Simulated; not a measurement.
# 3-layer 2H-MoTe2 (2H stacking) in a perpendicular field

Aim: how the 3-layer 2H-MoTe2 (2H stacking) screens a field along its normal, and what the field does to its bands. A positive field points along +c.

Program: an electronic-structure code. Level of theory: plane-wave DFT, PBE-D3(BJ), built-in PAW. Results are calculated unless marked as measured.

**1. Starting point**

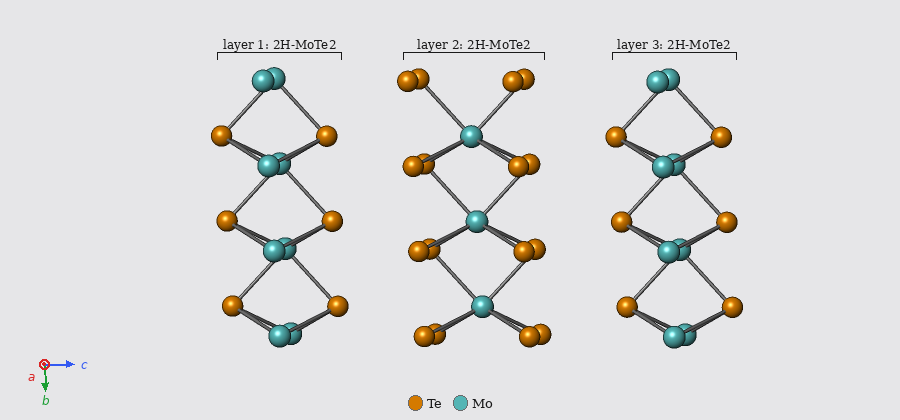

The cell as given, from the side, with the c axis across the page (tellurium orange, molybdenum teal). 1×3×1 cells are drawn. Bonds to atoms that aren't drawn are left out. Some periodic images of atoms are drawn too.

The cell holds 9 atoms: 6 Te and 3 Mo. Its edges and angles: a = 3.550 Å, b = 3.550 Å, c = 66.822 Å, α = 90.0°, β = 90.0°, γ = 120.0°. Regions: layer 1: 2H-MoTe2, 3 atoms (2 Te and 1 Mo); layer 2: 2H-MoTe2, 3 atoms (2 Te and 1 Mo); layer 3: 2H-MoTe2, 3 atoms (2 Te and 1 Mo). Vacuum lies along c.

**2. Relaxation**

The starting cell is a guess, so the in-plane lattice and the atoms are relaxed first, with the slab cut off from its images along the normal.

input.yaml

```yaml
crystal:
  lattice:
    - [3.55, 0.0, 0.0]
    - [-1.775, 3.0743901834, 0.0]
    - [0.0, 0.0, 66.8223078927]
  atoms:
    - { symbol: Te, position: [0.3333333333, 0.6666666667, 0.365895773] }
    - { symbol: Mo, position: [0.0, 0.0, 0.3941356135] }
    - { symbol: Te, position: [0.3333333333, 0.6666666667, 0.422375454] }
    - { symbol: Te, position: [0.0, 0.0, 0.4717601595] }
    - { symbol: Mo, position: [0.3333333333, 0.6666666667, 0.5] }
    - { symbol: Te, position: [0.0, 0.0, 0.5282398405] }
    - { symbol: Te, position: [0.3333333333, 0.6666666667, 0.577624546] }
    - { symbol: Mo, position: [0.0, 0.0, 0.6058643865] }
    - { symbol: Te, position: [0.3333333333, 0.6666666667, 0.634104227] }
  periodic: [true, true, false]
kpoints:
  mp_grid: { grid: [12, 12, 1] }
hamiltonian:
  xc: pbe
  dispersion: d3bj
scf:
  occupations: { method: fermi_dirac, width: 0.05 }
  convergence: { dr2_threshold: 1.0e-09 }
relax:
  f_tol: 0.004
  max_steps: 90
  cell: {}
output:
  write_potential: true
  write_density: true
  volumetric_format: npy
```

Started as:

```console
$ dft run input.yaml --threads 4 --pin off --max-ram 16384MiB --backend cpu --events-out ev --progress --plain --runs-dir out
```

Numbers of over 12 decimals in the logs are rounded to 6 here.

What it wrote:

```text
Warning: relax.cell: scf.convergence.dr2_threshold = 1e-9 eV is looser than the 1.15435632303e-10 eV advised for a relaxation that steers and ends on the stress (1e-10 eV for each atom of the cell: 9, times the square of relax.cell.stress_2d_tol = 0.05 N/m over 27.9 Å (the atoms' height at the walk's start and 5 Å past either face), 1.791e-2 GPa, over a crystal's default 0.05). What an SCF threshold leaves in a stress goes as its square root, and in the free energy as the threshold itself, and one threshold admits the most on a small cell: [figures from the program's tests cut] Set scf.convergence.dr2_threshold to 1.15435632303e-10 eV or tighter. [rest of the remark cut]
Engine: dft, aarch64-unknown-linux-gnu
Pseudopotentials: kind: paw
Pseudopotential: Te, paw, valence charge 16, recommended cutoff 420 eV (normal), Te.paw
Pseudopotential: Mo, paw, valence charge 14, recommended cutoff 420 eV (normal), Mo.paw
Functional definition: PBE
  parameter kappa = 0.804
  parameter beta = 0.066725
  exchange = pbe_x(kappa = kappa, mu = beta*pi^2/3)
  correlation = pbe_c(beta = beta)
Crystal: 9 atoms, lattice volume = 729.304 Å³
Basis set: ecut = 420 eV, 14101 PW (Γ), exchange–correlation on 48×48×900 points (8 copies of the dense FFT grid, shifted against one another)
Bands: 83, of which v1, the nominal top of the filled ones, is band 69 counted from 1 (68 counted from 0)
Symmetry: 12 space group operations
Space group: P-6m2 (ITA 187), of the structure as read, at distance tolerance 9.0e-5 Å
k-points: 19 of 144 (time reversal used)
Non-local potential: Te, projectors of the file, l = 0: 2, l = 1: 2, l = 2: 2, l = 3: 2
Non-local potential: Mo, projectors of the file, l = 0: 3, l = 1: 2, l = 2: 2, l = 3: 1
PAW form: soft (Blöchl's): semilocal exchange-correlation on the pseudo side does not see the compensation charge
PAW one-centre angular grid: Te, 590 points (default); XC on 64 Gauss nodes
PAW one-centre angular grid: Mo, 590 points (default); XC on 64 Gauss nodes
Initial density: superposition of atomic densities (neutral atoms: chi_scale 0, normalization atom), corrected by the library's trained network
Initial wavefunctions: pseudopotential atomic-orbital guess
Functional: x = pbe(κ = 0.804, μ = 0.219515), c = pbe(β = 0.066725)
SCF iter   1: F=—  HF=-56754.172280 eV  |F-HF|=—  |Δ(HF+E_count)|=         —  Δρ=2.60e-3  dr2=1.44e-1  ethr=1.77e-3  ⟨swp⟩=15.9  Hψ=9717  notcnv=0  defer=8
preconditioner: auto → Resta (q_TF=auto, 2.067 Å⁻¹)  ε∞=3.2  [insulator: Δε(μ)=0.756 eV  Ē_g=6.852 eV  σ=0.050 eV  W_gap=1.00  n_scr=84 (ndim 8)  ℏωp=10.1 eV  f_vac=0.674  D(μ)=0.00/eV (n_scr^D=0)  ε∞_Penn≈3.2  vacuum switching on, ρ_ref=3.4e-3 e/Å³]
SCF iter   2: F=—  HF=-56754.203140 eV  |F-HF|=—  |Δ(HF+E_count)|=   3.09e-2  Δρ=2.07e-3  dr2=3.30e-1  ethr=1.04e-4  ⟨swp⟩=3.9  Hψ=3400  notcnv=0  defer=58
SCF iter   3: F=—  HF=-56754.184314 eV  |F-HF|=—  |Δ(HF+E_count)|=   1.88e-2  Δρ=1.12e-3  dr2=9.61e-3  ethr=1.04e-4  ⟨swp⟩=3.6  Hψ=2574  notcnv=0  defer=55
SCF iter   4: F=—  HF=-56754.190604 eV  |F-HF|=—  |Δ(HF+E_count)|=   6.29e-3  Δρ=1.04e-3  dr2=3.19e-2  ethr=6.96e-6  ⟨swp⟩=3.1  Hψ=2730  notcnv=0  defer=51
SCF iter   5: F=—  HF=-56754.187998 eV  |F-HF|=—  |Δ(HF+E_count)|=   2.61e-3  Δρ=9.02e-5  dr2=6.29e-5  ethr=6.96e-6  ⟨swp⟩=2.9  Hψ=2171  notcnv=0  defer=51
SCF iter   6: F=—  HF=-56754.188004 eV  |F-HF|=—  |Δ(HF+E_count)|=   6.34e-6  Δρ=3.94e-5  dr2=1.38e-5  ethr=4.56e-8  ⟨swp⟩=4.0  Hψ=3688  notcnv=0  defer=51
SCF iter   7: F=—  HF=-56754.188022 eV  |F-HF|=—  |Δ(HF+E_count)|=   1.79e-5  Δρ=5.30e-5  dr2=7.72e-5  ethr=9.97e-9  ⟨swp⟩=3.1  Hψ=3350  notcnv=0  defer=51  recentre
SCF iter   8: F=—  HF=-56754.188018 eV  |F-HF|=—  |Δ(HF+E_count)|=   4.45e-6  Δρ=1.19e-5  dr2=2.00e-6  ethr=9.97e-9  ⟨swp⟩=3.0  Hψ=2562  notcnv=0  defer=51
SCF iter   9: F=—  HF=-56754.188133 eV  |F-HF|=—  |Δ(HF+E_count)|=   1.15e-4  Δρ=3.05e-6  dr2=1.03e-7  ethr=1.45e-9  ⟨swp⟩=3.2  Hψ=3193  notcnv=0  defer=51
SCF iter  10: F=—  HF=-56754.188133 eV  |F-HF|=—  |Δ(HF+E_count)|=   5.50e-8  Δρ=1.11e-6  dr2=1.02e-8  ethr=7.48e-11  ⟨swp⟩=3.1  Hψ=2670  notcnv=0  defer=51
SCF iter  11: F=—  HF=-56754.188133 eV  |F-HF|=—  |Δ(HF+E_count)|=   2.86e-8  Δρ=2.71e-7  dr2=1.16e-9  ethr=7.39e-12  ⟨swp⟩=3.3  Hψ=2850  notcnv=0  defer=51
SCF iter  12: F=—  HF=-56754.188133 eV  |F-HF|=—  |Δ(HF+E_count)|=   4.34e-9  Δρ=2.00e-7  dr2=5.01e-9  ethr=1.00e-12  ⟨swp⟩=11.9  Hψ=10602  notcnv=0  recentre
SCF iter  13: F=-56754.188133 eV  HF=-56754.188133 eV  |F-HF|=1.06e-9  |Δ(HF+E_count)|=   1.35e-9  Δρ=7.77e-8  dr2=1.55e-10  ethr=1.00e-12  ⟨swp⟩=8.2  Hψ=8778  notcnv=0
SCF 1 converged in 13 iterations: F = -56754.188133 eV  dr2 = 1.55e-10
  greatest PAW one-centre occupation: 0.998 electrons in one spin orbital (limit 2), on the Mo atom at site 4 (counted from 0), in its partial waves of l = 0
relax step   1: F+E_penalty+E_count = -56754.18813293 eV  Δ(F+E_penalty+E_count) = +0.000e0 eV  max|allowed force component| = 1.078e0 eV/Å  Δτ_max = 0.0000 Å  P = -10.587 N/m  Ω = 729.304 Å³  fix = [c, alpha, beta]  reactions: c -0.000 N/m  (13 SCF iters, accepted)
Crystal: 9 atoms, lattice volume = 709.151 Å³
Basis set: ecut = 420 eV, 13777 PW (Γ), exchange–correlation on 48×48×900 points (8 copies of the dense FFT grid, shifted against one another)
Initial density: handed on by an earlier stage of this run
Initial wavefunctions: those handed on with the density
iter 1 solved again at ethr=6.34e-4 eV; its pass at ethr=3.10e-3 eV (dr2=8.74e-1 eV) is discarded
SCF iter   1: F=—  HF=-56754.043092 eV  |F-HF|=—  |Δ(HF+E_count)|=         —  Δρ=8.02e-3  dr2=8.80e-1  ethr=6.34e-4  ⟨swp⟩=3.3  Hψ=10577  notcnv=0
preconditioner: auto → Resta (q_TF=auto, 2.077 Å⁻¹)  ε∞=2.9  [insulator: Δε(μ)=0.690 eV  Ē_g=7.427 eV  σ=0.050 eV  W_gap=1.00  n_scr=62 (ndim 8)  ℏωp=10.2 eV  f_vac=0.680  D(μ)=0.00/eV (n_scr^D=0)  ε∞_Penn≈2.9  vacuum switching on, ρ_ref=4.0e-3 e/Å³]
SCF iter   2: F=—  HF=-56754.037577 eV  |F-HF|=—  |Δ(HF+E_count)|=   5.52e-3  Δρ=6.76e-3  dr2=9.15e-1  ethr=6.34e-4  ⟨swp⟩=4.4  Hψ=2823  notcnv=0
SCF iter   3: F=—  HF=-56753.927765 eV  |F-HF|=—  |Δ(HF+E_count)|=   1.10e-1  Δρ=2.45e-3  dr2=3.19e-2  ethr=6.34e-4  ⟨swp⟩=3.2  Hψ=2719  notcnv=0  defer=67
SCF iter   4: F=—  HF=-56753.921224 eV  |F-HF|=—  |Δ(HF+E_count)|=   6.54e-3  Δρ=3.50e-4  dr2=5.36e-4  ethr=2.31e-5  ⟨swp⟩=3.4  Hψ=2673  notcnv=0  defer=72
SCF iter   5: F=—  HF=-56753.921332 eV  |F-HF|=—  |Δ(HF+E_count)|=   1.08e-4  Δρ=1.00e-4  dr2=2.87e-4  ethr=3.89e-7  ⟨swp⟩=4.1  Hψ=3708  notcnv=0  defer=72
[...]
relax step   5: F+E_penalty+E_count = -56754.53656655 eV  Δ(F+E_penalty+E_count) = -5.026e-3 eV  max|allowed force component| = 6.511e-2 eV/Å  Δτ_max = 0.1462 Å  P = +0.343 N/m  Ω = 706.722 Å³  energy of the carried Pulay correction = +1.312e-3 eV  fix = [c, alpha, beta]  reactions: c +0.000 N/m  (13 SCF iters, accepted)
[...]
relax step   6: F+E_penalty+E_count = -56754.53830782 eV  Δ(F+E_penalty+E_count) = -1.741e-3 eV  max|allowed force component| = 6.402e-3 eV/Å  Δτ_max = 0.0298 Å  P = +0.080 N/m  Ω = 708.437 Å³  energy of the carried Pulay correction = +1.210e-3 eV  fix = [c, alpha, beta]  reactions: c +0.000 N/m  (12 SCF iters, accepted)
[...]
relax step   7: F+E_penalty+E_count = -56754.53838839 eV  Δ(F+E_penalty+E_count) = -8.057e-5 eV  max|allowed force component| = 1.351e-3 eV/Å  Δτ_max = 0.0113 Å  P = +0.005 N/m  Ω = 708.521 Å³  energy of the carried Pulay correction = +1.206e-3 eV  fix = [c, alpha, beta]  reactions: c +0.000 N/m  (10 SCF iters, accepted)
Initial wavefunctions: pseudopotential atomic-orbital guess (no wavefunctions were taken with the density)
iter 1 solved again at ethr=2.25e-7 eV; its pass at ethr=3.10e-3 eV (dr2=3.11e-4 eV) is discarded
SCF iter   1: F=—  HF=-56754.536978 eV  |F-HF|=—  |Δ(HF+E_count)|=         —  Δρ=2.17e-5  dr2=4.76e-7  ethr=2.25e-7  ⟨swp⟩=6.7  Hψ=16852  notcnv=0
SCF iter   2: F=—  HF=-56754.537122 eV  |F-HF|=—  |Δ(HF+E_count)|=   1.44e-4  Δρ=1.08e-5  dr2=1.18e-7  ethr=3.45e-10  ⟨swp⟩=5.1  Hψ=4752  notcnv=0  defer=1
SCF iter   3: F=—  HF=-56754.537122 eV  |F-HF|=—  |Δ(HF+E_count)|=   1.90e-7  Δρ=2.69e-6  dr2=6.77e-8  ethr=8.53e-11  ⟨swp⟩=2.9  Hψ=3123  notcnv=0  defer=1
SCF iter   4: F=—  HF=-56754.537122 eV  |F-HF|=—  |Δ(HF+E_count)|=   6.69e-9  Δρ=1.71e-6  dr2=5.60e-8  ethr=4.91e-11  ⟨swp⟩=3.0  Hψ=2602  notcnv=0  defer=1
SCF iter   5: F=—  HF=-56754.537122 eV  |F-HF|=—  |Δ(HF+E_count)|=   5.91e-9  Δρ=6.99e-7  dr2=8.95e-9  ethr=4.05e-11  ⟨swp⟩=2.0  Hψ=1891  notcnv=0  defer=1
SCF iter   6: F=—  HF=-56754.537122 eV  |F-HF|=—  |Δ(HF+E_count)|=   1.24e-9  Δρ=2.36e-7  dr2=1.44e-9  ethr=6.49e-12  ⟨swp⟩=2.5  Hψ=2212  notcnv=0  defer=1
SCF iter   7: F=-56754.537122 eV  HF=-56754.537122 eV  |F-HF|=8.00e-10  |Δ(HF+E_count)|=  1.67e-10  Δρ=4.40e-8  dr2=4.54e-11  ethr=1.00e-12  ⟨swp⟩=17.8  Hψ=11784  notcnv=0
SCF 8 converged in 7 iterations: F = -56754.537122 eV  dr2 = 4.54e-11
relax step   8: F+E_penalty+E_count = -56754.53712229 eV  Δ(F+E_penalty+E_count) = +1.266e-3 eV  max|allowed force component| = 1.280e-3 eV/Å  Δτ_max = 0.0000 Å  P = +0.009 N/m  Ω = 708.521 Å³  fix = [c, alpha, beta]  reactions: c +0.000 N/m  stress off target by 8.94e-3 N/m on what of the cell is left free  SCF on the basis re-selected at this cell (its energy is not comparable with the rows above)  (7 SCF iters)
basis re-selected at this cell: Δ(F+E_penalty+E_count) = +1.266e-3 eV, ΔP = +0.004 N/m vs the last step (what re-selecting the basis moved, of the pressure what is left beyond the Pulay correction that the steps carried, after the strain that the cell walked since its last selection, with what the two solves' SCF thresholds leave and, on support functions, any second-order correction that the steps lacked; it is no m [...]
WARN: The output density's exchange-correlation potential varies sharply where the density is thin. Do not read a vacuum level from v_tot or v_xc, or from such a field of the output density. On a cell that repeats whose density bears no net charge and no dipole along the vacuum's axis use v_es (v_loc + v_h of the components); under efield.dipole_correction with no amplitude use v_es + v_field, which holds any externa [...]
dispersion: the relaxed geometry stands within reach of a switch of an atom's C6, across which e_disp changes (each atom's share, over what another start of this relaxation can change, counted as every distance, over a cell that relax.cell.fix or crystal.periodic holds in part: site 1 (Mo), some 0.19 eV, crossed with farther neighbours; site 4 (Mo), some 0.22 eV, crossed with farther neighbours; site 7 (Mo), some 0.19 eV, crossed with farther neighbours; some 0.60 eV in sum): a start on the other side of the switch can end at another minimum, lower or higher, and the walk did not compare the two: [rest of the remark cut]
SCF converged after 7 iterations
Free energy (F): -56754.537122 eV
Harris-Foulkes:  -56754.537122 eV  (|F-HF|=8.00e-10)
Internal energy: -56754.537071 eV  (E = F + TS)
E sigma→0 (E₀):  -56754.537097 eV
Entropy (-TS):   -0.000051 eV (-0.006 meV/atom)
Fermi energy:    -4.279977 eV
--- Per-component energies (eV) ---
  E_band       = -4083.422150
  E_kinetic    = 2415.064348
  E_local      = -1635055.593605  (includes V_loc(G=0)·N_el)
  E_nonlocal   = -1428.957279
  E_hartree    = 817008.996178
  E_xc         = -1299.346050
  E_vxc        = -1316.325945  (∫ρ·V_xc dr)
  E_paw        = -37580.931365  (= ΣΔE_a)
  E_vpaw       = -2715.597033  (= ΣTr[D̂ρ^β])
  E_aug_tail   = -0.000893  (compensation charges beyond the density's cutoff)
  E_ewald      = 799190.737433
  E_disp       = -4.505838  (pairwise vdW)
  E_smearing   = -0.000051  (= −TS)
  E_closure    = 0.000000  (closes the sum)
  Σ components = -56754.537122   (vs F -56754.537122, Δ=0.00e0)
--- Forces (eV/Å), atoms counted from 1 ---
  atom   1  Te     0.00000000     0.00000000     0.00029285
  atom   2  Mo     0.00000000    -0.00000000     0.00003847
  atom   3  Te    -0.00000000     0.00000000    -0.00048929
  atom   4  Te     0.00000000    -0.00000000     0.00127971
  atom   5  Mo    -0.00000000     0.00000000     0.00000000
  atom   6  Te     0.00000000    -0.00000000    -0.00127971
  atom   7  Te    -0.00000000     0.00000000     0.00048929
  atom   8  Mo     0.00000000    -0.00000000    -0.00003847
  atom   9  Te    -0.00000000     0.00000000    -0.00029285
  max |Σ_I F_I| component: 2.31e-17 eV/Å
--- 2D stress c σ (N/m, compression-positive) ---
        0.008938       0.000000      -0.000000
       -0.000000       0.008938      -0.000000
       -0.000000      -0.000000       0.000000
  P = ½ c Tr σ = 0.0089 N/m
--- Band table (eV; the first three rows and the last of 19) ---
  k-point 0: bands = [... 65 lower, -5.6344, -5.6074, -4.7140, -4.6426, -1.7454, -1.7454, -1.6868, -1.6868, ... 10 higher]
  k-point 1: bands = [... 65 lower, -5.5315, -5.5159, -4.7271, -4.6896, -2.1161, -2.0793, -2.0038, -1.9496, ... 10 higher]
  k-point 2: bands = [... 65 lower, -5.5582, -5.5422, -5.0946, -4.9903, -2.8402, -2.7643, -2.6503, -2.5685, ... 10 higher]
  k-point 18: bands = [... 65 lower, -6.5538, -4.9715, -4.8617, -4.7490, -3.6340, -3.6289, -3.6228, -3.4851, ... 10 higher]
  the weakly bound empty levels are not read free of the cell's end (no_gap_told)
--- Relaxed structure (7 steps of the walk, 6 accepted, 1 SCFs on fresh bases) ---
  F+E_penalty+E_count = -56754.53712229 eV   max|allowed force component| = 1.280e-3 eV/Å   (the final SCF, on the basis selected at the relaxed cell)
  cell:  # Å, volume = 708.5213 Å³
    - [3.499052, -2.828177422611108e-18, 0]
    - [-1.749526, 3.030268, 0]
    - [0, 0, 66.8223078927]
  atoms:
    - { symbol: Te, position: [0.333333, 0.666667, 0.370293] }
    - { symbol: Mo, position: [-1.164902408280021e-18, -2.1701890401338503e-17, 0.397480] }
    - { symbol: Te, position: [0.333333, 0.666667, 0.424698] }
    - { symbol: Te, position: [-3.6814830201347477e-19, -2.17018904013385e-17, 0.472817] }
    - { symbol: Mo, position: [0.333333, 0.666667, 0.500000] }
    - { symbol: Te, position: [3.6814830201343933e-19, -2.1701890401338503e-17, 0.527183] }
    - { symbol: Te, position: [0.333333, 0.666667, 0.575302] }
    - { symbol: Mo, position: [1.164902408280041e-18, -2.17018904013385e-17, 0.602520] }
    - { symbol: Te, position: [0.333333, 0.666667, 0.629707] }
```

Run time: 5.1 min. Hardware: 4 threads of Arm Neoverse V2, shared host; peak memory 2 GiB; 20 min of CPU time.

Step by step:

| step | energy less that of the first step (eV) | largest force component (eV/Å) | volume (Å³) |
| --- | --- | --- | --- |
| 1 | 0.0000 | 1.0779 | 729.30 |
| 2 | 0.2667 | 1.8341 | 709.15 |
| 3 | -0.3221 | 0.2499 | 706.80 |
| 4 | -0.3434 | 0.0647 | 708.45 |
| 5 | -0.3484 | 0.0651 | 706.72 |
| 6 | -0.3502 | 0.0064 | 708.44 |
| 7 | -0.3503 | 0.0014 | 708.52 |
| 8* | -0.3490 | 0.0013 | 708.52 |

Relaxation steps marked * repeat the geometry before them on a plane-wave basis chosen anew for their cell, so energy and pressure can jump there. Relaxation step 2 was tried and not accepted.

Forces are held to the 12 operations that the run works with; a distortion that breaks them can't arise in this run.

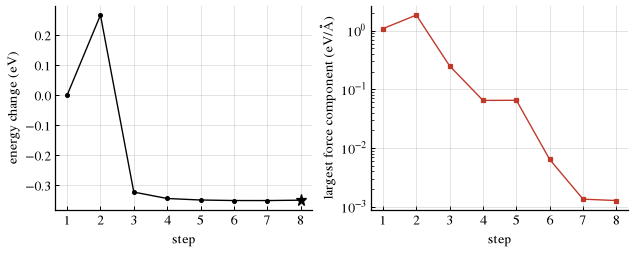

Energy and largest force along the relaxation. Stars mark steps on a basis chosen anew.

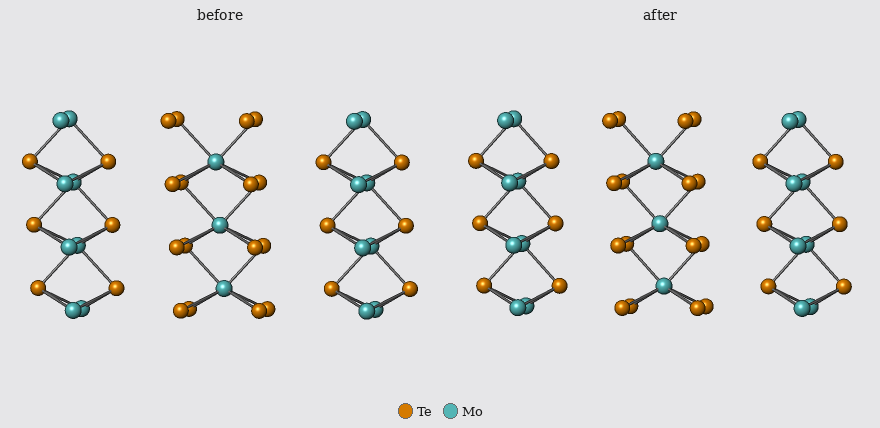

The structure before and after the relaxation, drawn at the same scale. Bonds to atoms that aren't drawn are left out.

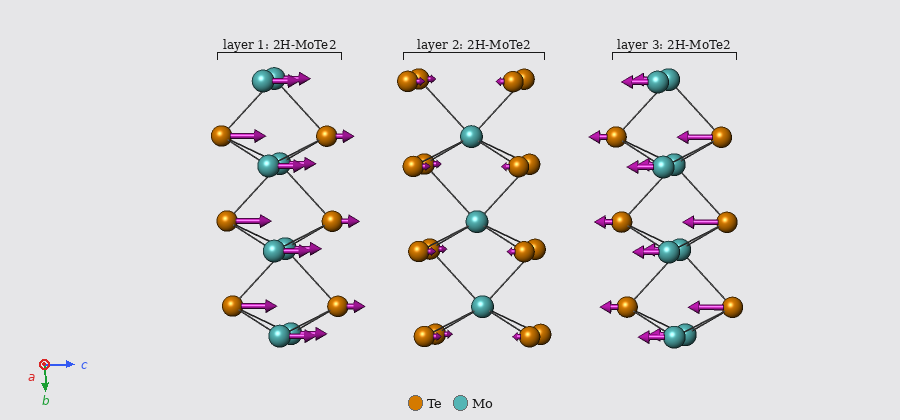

Displacements in the relaxation, exaggerated, measured against the changing cell; the longest in the cell stands for 0.29 Å. Bonds to atoms that aren't drawn are left out. 1×3×1 cells are drawn. Some periodic images of atoms are drawn too.

| cell as run | before | after | change |
| --- | --- | --- | --- |
| a (Å) | 3.550 | 3.499 | -1.4 % |
| b (Å) | 3.550 | 3.499 | -1.4 % |

The atoms that moved most (Å, along periodic axes as changes of fractional coordinates times the final cell, across vacuum about the mean position):

| atom | dx | dy | dz | length |
| --- | --- | --- | --- | --- |
| Te1 | 0.000 | 0.000 | 0.294 | 0.294 |
| Te9 | 0.000 | 0.000 | -0.294 | 0.294 |
| Mo8 | 0.000 | 0.000 | -0.223 | 0.223 |
| Mo2 | 0.000 | 0.000 | 0.223 | 0.223 |
| Te7 | 0.000 | 0.000 | -0.155 | 0.155 |
| Te3 | 0.000 | 0.000 | 0.155 | 0.155 |
| Te6 | 0.000 | 0.000 | -0.071 | 0.071 |
| Te4 | 0.000 | 0.000 | 0.071 | 0.071 |

The lattice constant a goes from 3.550 to 3.499 Å.

(Part 1 of 3 ends here.)

[Logs are printed without paths, hosts, clocks, repeated set-up lines and the standing remarks that a program may print on its own settings, such as how far it seeks lower states.]

[Hosts, paths, dates, database ids (printed as entryN), source tags and the programs' standing remarks are cut or masked in the printed files.]

[Maps of the electrostatic potential energy from the program leave out the sawtooth potential of an applied field or a dipole correction, so their vacuum need not be flat; planar profiles and work functions include it.]
